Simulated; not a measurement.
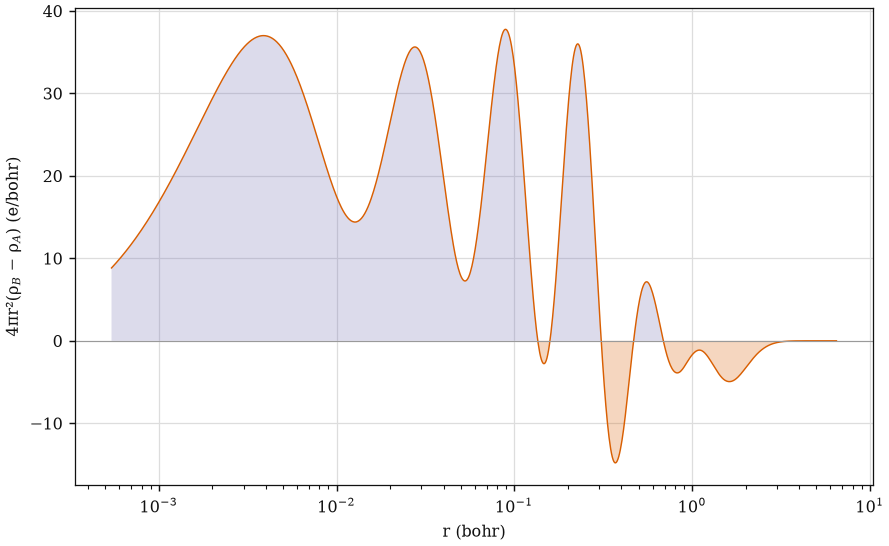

Two nuclei with the same 87 electrons, [Rn] 5f1 (open shells shared over both j by 2j + 1), were computed: No¹⁵⁺; Np⁶⁺. The calculation used the in-house radial solver at this level: Dirac Kohn-Sham, PBE, spin-unpolarised, spherical densities, finite nucleus.

The plot shows the radial density of run B less that of run A; on the logarithmic r axis, areas aren't charges.

Question: Assign A and B and describe the change of the density.

Answer: A is Np⁶⁺; B is No¹⁵⁺. B holds 7.2 electrons more than A where the difference is positive (most at r = 0.090 bohr) and 7.2 electrons fewer where it is negative (most at r = 0.37 bohr), with no net change. The larger nuclear charge draws every shell in.

Of two timed runs behind this, the shorter took 0.26 s of wall time and the longer 0.27 s, on one thread (processor not recorded).
